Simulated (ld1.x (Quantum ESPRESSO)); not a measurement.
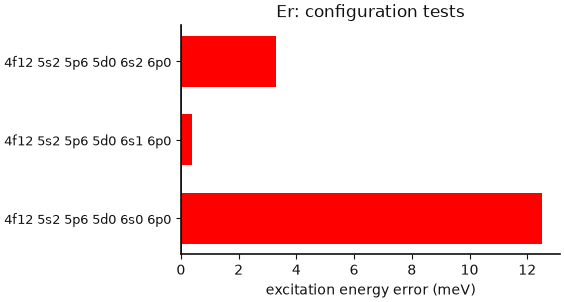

Fig. 1: Errors, all-electron minus pseudo, of the energies of valence configurations relative to the unpolarised reference 4f12 5s2 5p6 5d0 6s1.5 6p0. Not all tests gave a result: test run stopped at test 4 of 7 (negative rho).

- Worst configuration: 4f12 5s2 5p6 5d0 6s0 6p0 (charge +2): the error is +13 meV on an all-electron energy of +15.61 eV relative to the reference, or 0.08 %.
- Errors in meV: 4f12 5s2 5p6 5d0 6s2 6p0: +3.3; 4f12 5s2 5p6 5d0 6s1 6p0: +0.4; 4f12 5s2 5p6 5d0 6s0 6p0: +13.
- Configurations within 10 meV and within 50 meV: 2 and 3 of 3.

Run report: Er, pseudopotential generation (part 1 of 2)

Erbium (Er, Z = 68), core [Kr] 4d10, reference valence 4f12 5s2 5p6 5d0 6s1.5 6p0 (an ion of charge +0.5), valence charge 22. Computed at this level: PAW potential, Wu–Cohen, scalar-relativistic, made with ld1.x (Quantum ESPRESSO) 7.5.

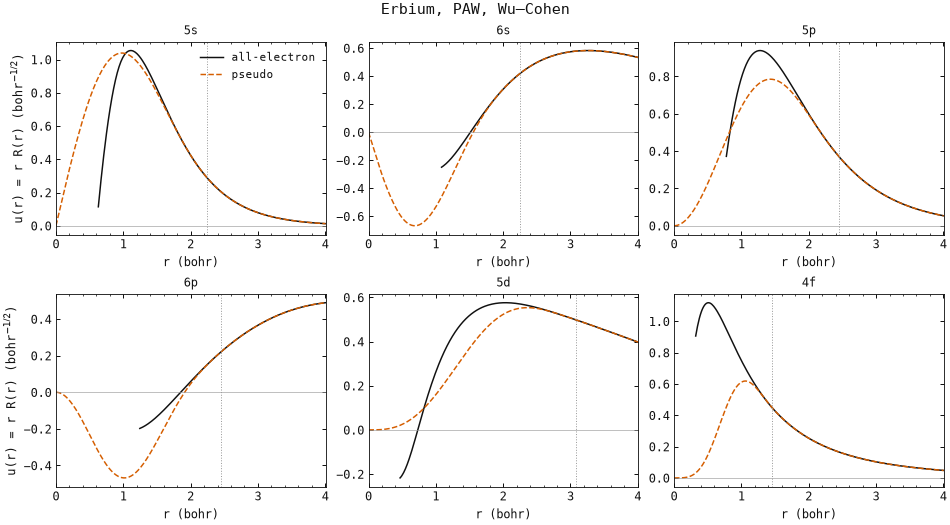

Fig. 2: All-electron valence functions (solid) with their pseudo partners (dashed). Dotted lines mark the matching radii. The innermost oscillations of some all-electron curves aren't drawn. Pseudo-waves: 5s has no node; 6s has a node at about 1.6 bohr; 5p has no node; 6p has a node at about 1.9 bohr; 5d has no node; 4f has no node. A node in 6s and 6p is allowed, since a lower shell of the same l is also in the valence.

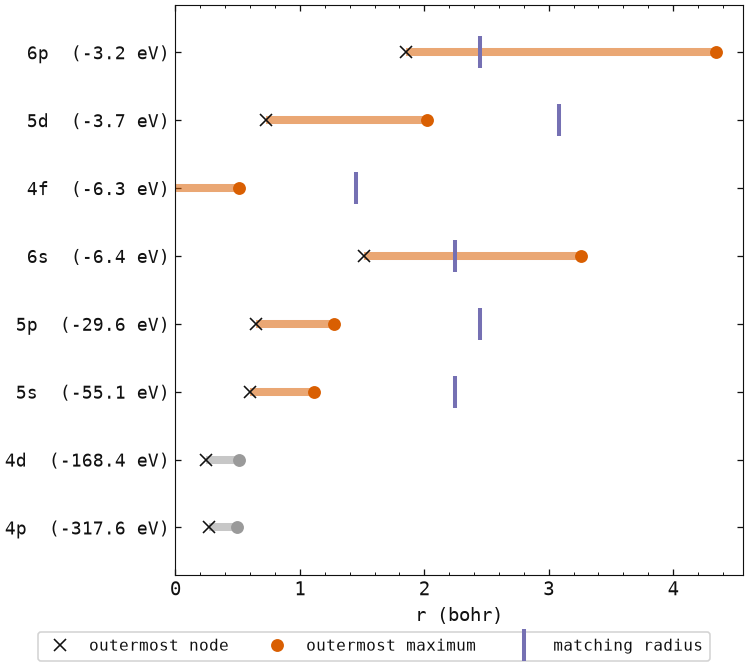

Fig. 3: Outer shells of the all-electron reference atom: each bar runs from the outermost node (or the nucleus) to the outermost maximum of u(r); the tick is the radius chosen for the pseudo-wave. Shells without a tick have no pseudo-wave of their own. Levels, nodes and maxima are from ld1.x, scalar-relativistic.

- Radii against the shells: 5s: 2.25 bohr, outside the maximum; 5p: 2.45 bohr, outside the maximum; 6s: 2.25 bohr, between node and maximum; 4f: 1.45 bohr, outside the maximum; 5d: 3.08 bohr, outside the maximum; 6p: 2.45 bohr, between node and maximum.

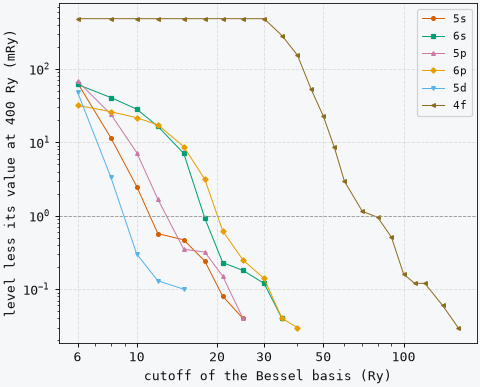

Fig. 4: The pseudo-atom Hamiltonian at the reference potential is diagonalised in spherical Bessel functions (20 bohr box) up to the cutoff. Curves: distance of each valence level from its value at 400 Ry.

- Hardest occupied shell: 4f: its level needs 80 Ry to come within 1 mRy, against 18 Ry for 6s.
- Cutoffs from which each level stays within 1 mRy: 5s: 12 Ry; 6s: 18 Ry; 5p: 15 Ry; 6p: 21 Ry; 5d: 10 Ry; 4f: 80 Ry.
- Cutoffs for 10 and 1 mRy in the occupation-weighted sum of levels: 90 Ry and 140 Ry, on the ladder of cutoffs that was run.

Input and output of the run follow.

## The input
```
 &input
   title='Er', zed=68., rel=1, dft='WC', iswitch=3,
   config='[Xe] 4f12 5d0 6s1.5 6p0',
   nld=4, rlderiv=3.35, eminld=-6.0, emaxld=5.0, deld=0.02
 /
 &inputp
   pseudotype=3, lpaw=.true., tm=.true., lloc=-2, rcloc=2.80,
   nlcc=.true., new_core_ps=.true.,
   which_augfun='BESSEL', rmatch_augfun=0.95,
   file_pseudopw='Er.UPF', file_wfcaegen='ae.wfc', file_wfcncgen='nc.wfc', file_beta='beta', file_chi='chi', file_wfcusgen='us.wfc'
 /
8
5S  1  0   2.00   0.00  1.90  2.25  0.0
6S  2  0   1.50   0.00  1.90  2.25  0.0
5P  2  1   6.00   0.00  2.20  2.45  0.0
6P  3  1   0.00   0.00  2.20  2.45  0.0
5D  3  2   0.00   0.00  2.90  3.08  0.0
5D  3  2   0.00   2.70  2.90  3.08  0.0
4F  4  3  12.00   0.00  1.35  1.45  0.0
4F  4  3   0.00   3.55  1.35  1.45  0.0
 &test
   configts(1)='4f12 5s2 5p6 5d0 6s1.5 6p0'
 /
```

## Input of the test run
```
 &input
   title='Er', zed=68., rel=1, dft='WC', iswitch=2,
   config='[Xe] 4f12 5d0 6s1.5 6p0'
 /
 &test
   file_pseudo='Er.UPF', nconf=8,
   configts(1)='4f12 5s2 5p6 5d0 6s1.5 6p0',
   configts(2)='4f12 5s2 5p6 5d0 6s2 6p0',
   configts(3)='4f12 5s2 5p6 5d0 6s1 6p0',
   configts(4)='4f12 5s2 5p6 5d0 6s0 6p0',
   configts(5)='4f13 5s2 5p6 5d0 6s0 6p0',
   configts(6)='4f11 5s2 5p6 5d0 6s0 6p0',
   configts(7)='4f10 5s2 5p6 5d0 6s0 6p0',
   configts(8)='4f12 5s2 5p6 5d0 6s0 6p1'
 /
```

Command:
```bash
ld1.x < Er.in > Er.out
```

## The program's output
```
     Program LD1 v.7.5
     --------------------------- All-electron run ----------------------------

     Er
     scalar relativistic calculation

     atomic number is 68.00
     dft =WC   lsd =0 sic =0 latt =0  beta=0.20 tr2=1.0E-14
     Exchange-correlation= WC
                           (   1   4  11   4   0   0   0)
     mesh =1267 r(mesh) = 100.03222 a.u. xmin = -7.00 dx = 0.01250
     1 Ry =  13.60569312 eV, c = 137.03599908

     n l     nl                  e(Ry)          e(Ha)          e(eV)
     1 0     1S 1( 2.00)     -4216.9662     -2108.4831    -57374.7476
     2 0     2S 1( 2.00)      -708.6119      -354.3059     -9641.1558
     2 1     2P 1( 6.00)      -626.8039      -313.4020     -8528.1015
     3 0     3S 1( 2.00)      -158.9375       -79.4687     -2162.4543
     3 1     3P 1( 6.00)      -134.0545       -67.0273     -1823.9044
     4 0     4S 1( 2.00)       -31.5230       -15.7615      -428.8919
     4 1     4P 1( 6.00)       -23.3395       -11.6698      -317.5506
     3 2     3D 1(10.00)      -102.8978       -51.4489     -1399.9954
     5 0     5S 1( 2.00)        -4.0479        -2.0239       -55.0741
     5 1     5P 1( 6.00)        -2.1747        -1.0873       -29.5876
     4 2     4D 1(10.00)       -12.3794        -6.1897      -168.4301
     4 3     4F 1(12.00)        -0.4641        -0.2320        -6.3142
     5 2     5D 1( 0.00)        -0.2686        -0.1343        -3.6545
     6 0     6S 1( 1.50)        -0.4677        -0.2338        -6.3632
     6 1     6P 1( 0.00)        -0.2328        -0.1164        -3.1679

     final scf error:  4.5E-15 reached in  39 iterations

     Etot =  -26170.498184 Ry,  -13085.249092 Ha, -356067.767165 eV

     Ekin =   28376.399940 Ry,   14188.199970 Ha,  386080.589524 eV
     Encl =  -64219.230222 Ry,  -32109.615111 Ha, -873747.138990 eV
     Eh   =   10225.387134 Ry,    5112.693567 Ha,  139123.479415 eV
     Exc  =    -553.055037 Ry,    -276.527519 Ha,   -7524.697114 eV

     normalization and overlap integrals

     s(1S/1S) =  1.000000  <r> =   0.0204  <r2> =    0.0006  r(max) =   0.0128
     s(2S/2S) =  1.000000  <r> =   0.0865  <r2> =    0.0088  r(max) =   0.0728
     s(2P/2P) =  1.000000  <r> =   0.0767  <r2> =    0.0072  r(max) =   0.0596
     s(3S/3S) =  1.000000  <r> =   0.2254  <r2> =    0.0580  r(max) =   0.2081
     s(3P/3P) =  1.000000  <r> =   0.2245  <r2> =    0.0584  r(max) =   0.2030
     s(4S/4S) =  1.000000  <r> =   0.5082  <r2> =    0.2916  r(max) =   0.4750
     s(4P/4P) =  1.000000  <r> =   0.5391  <r2> =    0.3308  r(max) =   0.4931
     s(3D/3D) =  1.000000  <r> =   0.2038  <r2> =    0.0487  r(max) =   0.1662
     s(5S/5S) =  1.000000  <r> =   1.2529  <r2> =    1.7701  r(max) =   1.1113
     s(5P/5P) =  1.000000  <r> =   1.4957  <r2> =    2.5541  r(max) =   1.2751
     s(4D/4D) =  1.000000  <r> =   0.5838  <r2> =    0.3959  r(max) =   0.5120
     s(4F/4F) =  1.000000  <r> =   0.8298  <r2> =    0.9621  r(max) =   0.5120
     s(5D/5D) =  1.000000  <r> =   3.0646  <r2> =   11.7223  r(max) =   2.0248
     s(6S/6S) =  1.000000  <r> =   3.7836  <r2> =   16.2097  r(max) =   3.2560
     s(6P/6P) =  1.000000  <r> =   5.1456  <r2> =   30.1670  r(max) =   4.3405

     ------------------------ End of All-electron run ------------------------

     --------------------- Generating PAW atomic setup --------------------

      Generating local potential from pseudized AE potential:
      Matching radius rcloc =   2.8000
      Enforcing V''(0)=0 (lloc=-2)

      Local pseudo, rcloc= 2.802 Estimated cut-off energy=     4.37 Ry

      Computing core charge for nlcc:

       r > 0.67 : true rho core
      Core charge pseudized with two Bessel functions
      Integrated core pseudo-charge :  27.23
      Wfc-us  5S rcutus= 2.238  Estimated cut-off energy=    11.27 Ry
      Wfc-us  6S rcutus= 2.238  Estimated cut-off energy=    22.99 Ry
      Wfc-us  5P rcutus= 2.473  Estimated cut-off energy=    14.02 Ry
      Wfc-us  6P rcutus= 2.473  Estimated cut-off energy=    26.15 Ry
      Wfc-us  5D rcutus= 3.097  Estimated cut-off energy=    11.85 Ry
      Wfc-us  5D rcutus= 3.097  Estimated cut-off energy=    12.31 Ry
      Wfc-us  4F rcutus= 1.463  Estimated cut-off energy=    74.55 Ry
      Wfc-us  4F rcutus= 1.463  Estimated cut-off energy=    66.22 Ry

     Required augmentation: BESSEL   radius:    0.950000
     Suggested rho cutoff for augmentation: 168.99 Ry

     Estimated PAW energy = -883.808629 Ryd

     The PAW screened D coefficients
    -2.76899    -0.38458     0.00000     0.00000     0.00000     0.00000
     0.00000     0.00000
    -0.38458    -0.55587     0.00000     0.00000     0.00000     0.00000
     0.00000     0.00000
     0.00000     0.00000    -2.17358    -0.55310     0.00000     0.00000
     0.00000     0.00000
     0.00000     0.00000    -0.55310    -0.57621     0.00000     0.00000
     0.00000     0.00000
     0.00000     0.00000     0.00000     0.00000    -0.31327    -0.00674
     0.00000     0.00000
     0.00000     0.00000     0.00000     0.00000    -0.00674     0.37859
     0.00000     0.00000
     0.00000     0.00000     0.00000     0.00000     0.00000     0.00000
    -3.76019     1.12722
     0.00000     0.00000     0.00000     0.00000     0.00000     0.00000
     1.12722    -0.03592

     The PAW descreened D coefficients (US)
    -3.27056    -3.49025     0.00000     0.00000     0.00000     0.00000
     0.00000     0.00000
    -3.49025    -2.69325     0.00000     0.00000     0.00000     0.00000
     0.00000     0.00000
     0.00000     0.00000     1.75726    -2.81126     0.00000     0.00000
     0.00000     0.00000
     0.00000     0.00000    -2.81126    -2.60280     0.00000     0.00000
     0.00000     0.00000
     0.00000     0.00000     0.00000     0.00000     2.53771     3.54906
     0.00000     0.00000
     0.00000     0.00000     0.00000     0.00000     3.54906     2.19028
     0.00000     0.00000
     0.00000     0.00000     0.00000     0.00000     0.00000     0.00000
     1.46942     3.40480
     0.00000     0.00000     0.00000     0.00000     0.00000     0.00000
     3.40480     0.75467

     ------------------- End of pseudopotential generation -------------------

     --------------------------- All-electron run ----------------------------

     Er
     scalar relativistic calculation

     atomic number is 68.00
     dft = SLA  PW   WCX  PBC   lsd =0 sic =0 latt =0  beta=0.20 tr2=1.0E-14
     Exchange-correlation=  SLA  PW   WCX  PBC
                           (   1   4  11   4   0   0   0)
     mesh =1267 r(mesh) = 100.03222 a.u. xmin = -7.00 dx = 0.01250
     1 Ry =  13.60569312 eV, c = 137.03599908

     n l     nl                  e(Ry)          e(Ha)          e(eV)
     1 0     1S 1( 2.00)     -4216.9662     -2108.4831    -57374.7476
     2 0     2S 1( 2.00)      -708.6119      -354.3059     -9641.1558
     2 1     2P 1( 6.00)      -626.8039      -313.4020     -8528.1015
     3 0     3S 1( 2.00)      -158.9375       -79.4687     -2162.4543
     3 1     3P 1( 6.00)      -134.0545       -67.0273     -1823.9044
     4 0     4S 1( 2.00)       -31.5230       -15.7615      -428.8919
     4 1     4P 1( 6.00)       -23.3395       -11.6698      -317.5506
     3 2     3D 1(10.00)      -102.8978       -51.4489     -1399.9954
     5 0     5S 1( 2.00)        -4.0479        -2.0239       -55.0741
     5 1     5P 1( 6.00)        -2.1747        -1.0873       -29.5876
     4 2     4D 1(10.00)       -12.3794        -6.1897      -168.4301
     4 3     4F 1(12.00)        -0.4641        -0.2320        -6.3142
     5 2     5D 1( 0.00)        -0.2686        -0.1343        -3.6545
     6 0     6S 1( 1.50)        -0.4677        -0.2338        -6.3632
     6 1     6P 1( 0.00)        -0.2328        -0.1164        -3.1679

     final scf error:  4.5E-15 reached in  39 iterations

     Etot =  -26170.498184 Ry,  -13085.249092 Ha, -356067.767165 eV

     Ekin =   28376.399940 Ry,   14188.199970 Ha,  386080.589524 eV
     Encl =  -64219.230222 Ry,  -32109.615111 Ha, -873747.138990 eV
     Eh   =   10225.387134 Ry,    5112.693567 Ha,  139123.479415 eV
     Exc  =    -553.055037 Ry,    -276.527519 Ha,   -7524.697114 eV

     normalization and overlap integrals

     s(1S/1S) =  1.000000  <r> =   0.0204  <r2> =    0.0006  r(max) =   0.0128
     s(2S/2S) =  1.000000  <r> =   0.0865  <r2> =    0.0088  r(max) =   0.0728
     s(2P/2P) =  1.000000  <r> =   0.0767  <r2> =    0.0072  r(max) =   0.0596
     s(3S/3S) =  1.000000  <r> =   0.2254  <r2> =    0.0580  r(max) =   0.2081
     s(3P/3P) =  1.000000  <r> =   0.2245  <r2> =    0.0584  r(max) =   0.2030
     s(4S/4S) =  1.000000  <r> =   0.5082  <r2> =    0.2916  r(max) =   0.4750
     s(4P/4P) =  1.000000  <r> =   0.5391  <r2> =    0.3308  r(max) =   0.4931
     s(3D/3D) =  1.000000  <r> =   0.2038  <r2> =    0.0487  r(max) =   0.1662
     s(5S/5S) =  1.000000  <r> =   1.2529  <r2> =    1.7701  r(max) =   1.1113
     s(5P/5P) =  1.000000  <r> =   1.4957  <r2> =    2.5541  r(max) =   1.2751
     s(4D/4D) =  1.000000  <r> =   0.5838  <r2> =    0.3959  r(max) =   0.5120
     s(4F/4F) =  1.000000  <r> =   0.8298  <r2> =    0.9621  r(max) =   0.5120
     s(5D/5D) =  1.000000  <r> =   3.0646  <r2> =   11.7223  r(max) =   2.0248
     s(6S/6S) =  1.000000  <r> =   3.7836  <r2> =   16.2097  r(max) =   3.2560
     s(6P/6P) =  1.000000  <r> =   5.1456  <r2> =   30.1670  r(max) =   4.3405

     ------------------------ End of All-electron run ------------------------

     Computing logarithmic derivative in   3.35940
     Computing logarithmic derivative in   3.35940
     Computing the partial wave expansion
     R is outside the sphere for l=    0 j= 0.00
     R is outside the sphere for l=    0 j= 0.00
     R is outside the sphere for l=    1 j= 0.00
     R is outside the sphere for l=    1 j= 0.00
     R is outside the sphere for l=    2 j= 0.00
     R is outside the sphere for l=    2 j= 0.00
     R is outside the sphere for l=    3 j= 0.00
     R is outside the sphere for l=    3 j= 0.00

     ---------------------- Testing the pseudopotential ----------------------

     Er
     scalar relativistic calculation

     atomic number is 68.00   valence charge is 22.00
     dft = SLA  PW   WCX  PBC   lsd =0 sic =0 latt =0  beta=0.20 tr2=1.0E-14
     mesh =1267 r(mesh) = 100.03222 xmin = -7.00 dx = 0.01250

     n l     nl             e AE (Ry)        e PS (Ry)    De AE-PS (Ry)
     4 3     4F   1(12.00)       -0.46408       -0.46408       -0.00000
     1 0     5S   1( 2.00)       -4.04787       -4.04791        0.00004
     2 1     5P   1( 6.00)       -2.17465       -2.17466        0.00001
     3 2     5D   1( 0.00)       -0.26860       -0.26861        0.00001
     2 0     6S   1( 1.50)       -0.46769       -0.46773        0.00004
     3 1     6P   1( 0.00)       -0.23284       -0.23287        0.00003

     eps = 8.8E-15  iter = 19

     Etot =  -26170.498184 Ry,  -13085.249092 Ha, -356067.767165 eV
     Etotps =  -883.808606 Ry,    -441.904303 Ha,  -12024.828678 eV

     Ekin =     716.627838 Ry,     358.313919 Ha,    9750.218443 eV
     Encl =   -1415.763506 Ry,    -707.881753 Ha,  -19262.443794 eV
     Ehrt =     368.382199 Ry,     184.191099 Ha,    5012.095148 eV
     Ecxc =    -553.055137 Ry,    -276.527569 Ha,   -7524.698475 eV
     (Ecc =    -112.008234 Ry,     -56.004117 Ha,   -1523.949662 eV)

     ---------------------- End of pseudopotential test ----------------------
```

## Output of the test run (extracts)
```
     ---------------------- Testing the pseudopotential ----------------------

     Er
     scalar relativistic calculation

     atomic number is 68.00   valence charge is 22.00
     dft =SLA  PW   WCX  PBC   lsd =0 sic =0 latt =0  beta=0.20 tr2=1.0E-14
     mesh =1267 r(mesh) = 100.03222 xmin = -7.00 dx = 0.01250

     n l     nl             e AE (Ry)        e PS (Ry)    De AE-PS (Ry)
     4 3     4F   1(12.00)       -0.46408       -0.46408       -0.00000
     1 0     5S   1( 2.00)       -4.04787       -4.04791        0.00004
     2 1     5P   1( 6.00)       -2.17465       -2.17466        0.00001
     3 2     5D   1( 0.00)       -0.26860       -0.26861        0.00001
     2 0     6S   1( 1.50)       -0.46769       -0.46773        0.00004
     3 1     6P   1( 0.00)       -0.23284       -0.23287        0.00003

     eps = 3.9E-15  iter = 20

     Etot =  -26170.498184 Ry,  -13085.249092 Ha, -356067.767164 eV
     Etotps =  -883.808605 Ry,    -441.904302 Ha,  -12024.828658 eV

     Ekin =     716.627840 Ry,     358.313920 Ha,    9750.218477 eV
     Encl =   -1415.763507 Ry,    -707.881754 Ha,  -19262.443815 eV
     Ehrt =     368.382199 Ry,     184.191100 Ha,    5012.095156 eV
     Ecxc =    -553.055137 Ry,    -276.527569 Ha,   -7524.698476 eV
     (Ecc =    -112.008234 Ry,     -56.004117 Ha,   -1523.949662 eV)

     ---------------------- End of pseudopotential test ----------------------

     ---------------------- Testing the pseudopotential ----------------------

     Er
     scalar relativistic calculation

     atomic number is 68.00   valence charge is 22.00
     dft =SLA  PW   WCX  PBC   lsd =0 sic =0 latt =0  beta=0.20 tr2=1.0E-14
     mesh =1267 r(mesh) = 100.03222 xmin = -7.00 dx = 0.01250

     n l     nl             e AE (Ry)        e PS (Ry)    De AE-PS (Ry)
     4 3     4F   1(12.00)       -0.23270       -0.22523       -0.00747  !
     1 0     5S   1( 2.00)       -3.81385       -3.81086       -0.00299
     2 1     5P   1( 6.00)       -1.94086       -1.93614       -0.00472
     3 2     5D   1( 0.00)       -0.06820       -0.06633       -0.00187
     2 0     6S   1( 2.00)       -0.28301       -0.28358        0.00057
     3 1     6P   1( 0.00)       -0.08074       -0.08115        0.00041

     eps = 4.9E-15  iter = 19

     Etot =  -26170.685296 Ry,  -13085.342648 Ha, -356070.312961 eV
     Etotps =  -883.995958 Ry,    -441.997979 Ha,  -12027.377731 eV
     dEtot_ae =      -0.187113 Ry
     dEtot_ps =      -0.187353 Ry,   Delta E=       0.000241 Ry

     Ekin =     716.874969 Ry,     358.437484 Ha,    9753.580834 eV
     Encl =   -1421.183884 Ry,    -710.591942 Ha,  -19336.191793 eV
     Ehrt =     373.527617 Ry,     186.763808 Ha,    5082.102127 eV
     Ecxc =    -553.214660 Ry,    -276.607330 Ha,   -7526.868899 eV
     (Ecc =    -112.008234 Ry,     -56.004117 Ha,   -1523.949662 eV)

     ---------------------- End of pseudopotential test ----------------------
```

(Continued in part 2.) Outcome of the run: generated.

Cost: the run behind this took 2.2 s (wall time) on one thread (processor not recorded).
